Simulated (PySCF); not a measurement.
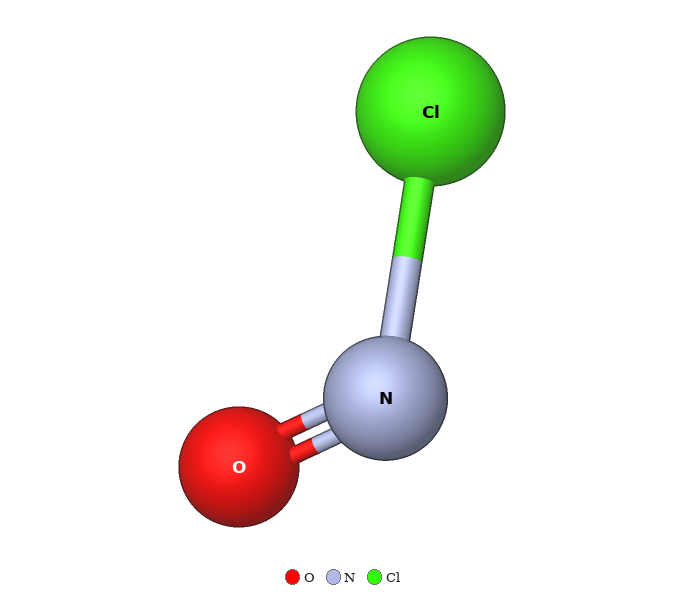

A ball-and-stick model of a molecule. Double and triple bonds are drawn as two and three sticks.

The geometry was computed by an optimisation with PBE0-D3(BJ)/def2-TZVP. No frequency run is at hand to confirm it as a minimum.

Question: Give the formula.

Answer: NClO, 3 atoms: 1 nitrogen, 1 chlorine and 1 oxygen.

Question: Which point group does it belong to?

Answer: Cs.

Question: Write the SMILES.

Answer: O=NCl

Question: How many bonds of each kind are drawn?

Answer: 1 N–O, 1 Cl–N.

More results for the same structure follow; atom numbers are the same in all pictures, views and colours differ.

### Excitation

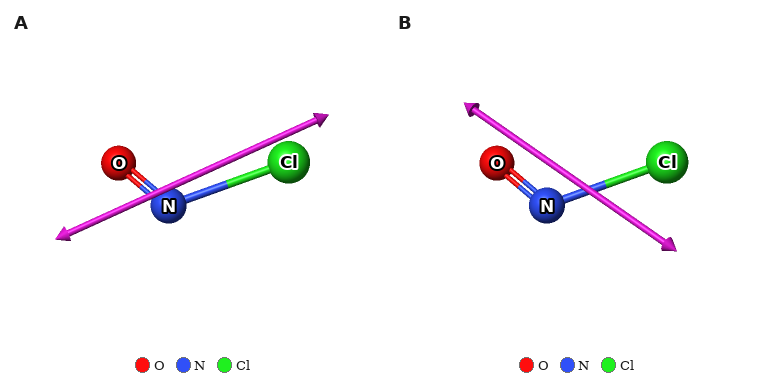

The double arrows show the directions of two transition dipoles from the ground state (lengths mean nothing). No frequency run is at hand to confirm it as a minimum. Properties computed with TDDFT PBE0/aug-cc-pVTZ, vertical, gas phase, core orbitals frozen in the response (PySCF 2.14.0).

Question: One belongs to singlet state 7 and one to singlet state 8. Which is which?

Answer: A: state 7, 8.34 eV (149 nm), oscillator strength 0.049, mainly HOMO → LUMO+2 (weight 0.97).
B: state 8, 8.81 eV (141 nm), oscillator strength 0.083, mainly HOMO−1 → LUMO+2 (weight 0.80).

### Levels of theory compared

No frequency run is at hand to confirm it as a minimum. Program: PySCF 2.14.0.

Compare HOMO–LUMO gap (eV) at these levels: B97-2/pcSseg-2; CAM-B3LYP/aug-cc-pVTZ; KT3/pcSseg-2; PBE0/aug-cc-pVTZ; PBE0/pcSseg-2; WP04/pcSseg-2 in chloroform (IEF-PCM); ωB97X-D/aug-cc-pVTZ; ωB97X-D/pcSseg-2; ωB97X-D/pcSseg-2 in chloroform (IEF-PCM).

```
                                   level  HOMO–LUMO gap (eV)
                          B97-2/pcSseg-2                4.60
                   CAM-B3LYP/aug-cc-pVTZ                7.52
                            KT3/pcSseg-2                2.71
                        PBE0/aug-cc-pVTZ                4.97
                           PBE0/pcSseg-2                4.96
   WP04/pcSseg-2 in chloroform (IEF-PCM)                3.77
                     ωB97X-D/aug-cc-pVTZ                8.69
                        ωB97X-D/pcSseg-2                8.68
ωB97X-D/pcSseg-2 in chloroform (IEF-PCM)                8.77
```

### Charges

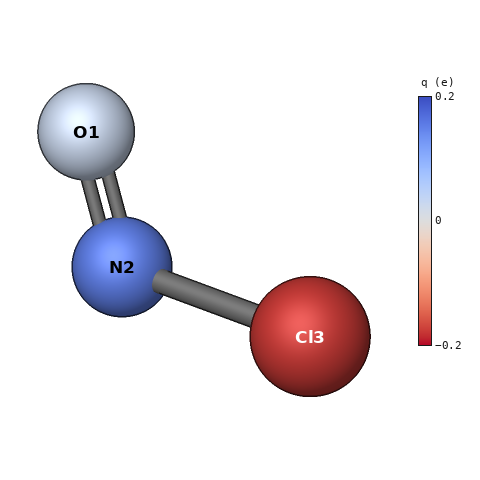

Atoms are coloured by their Hirshfeld charges. No frequency run is at hand to confirm it as a minimum. Properties computed with PBE0/pcSseg-2, gas phase (PySCF 2.14.0).

Give the Hirshfeld charges atom by atom.

```csv
atom,value (e)
O1,0.03
N2,0.15
Cl3,−0.18
```

Time and hardware: 10 timed runs behind this (inputs of 3 atoms) needed 2 to 25 s of wall time each (median 3.6 s), on one thread of Arm Neoverse V2. Among them: B97-2/pcSseg-2 NMR shielding, 2 s; wB97X-D/pcSseg-2 NMR shielding (2 runs), 2.7 s each; KT3/pcSseg-2 NMR shielding, 3.2 s; TDDFT CAM-B3LYP/aug-cc-pVTZ, 4.4 s; TDDFT PBE0/aug-cc-pVTZ, 4.9 s; TDDFT wB97X-D/aug-cc-pVTZ, 25 s. Each time covers all that its run computed. The hosts were shared, so the times are rough.
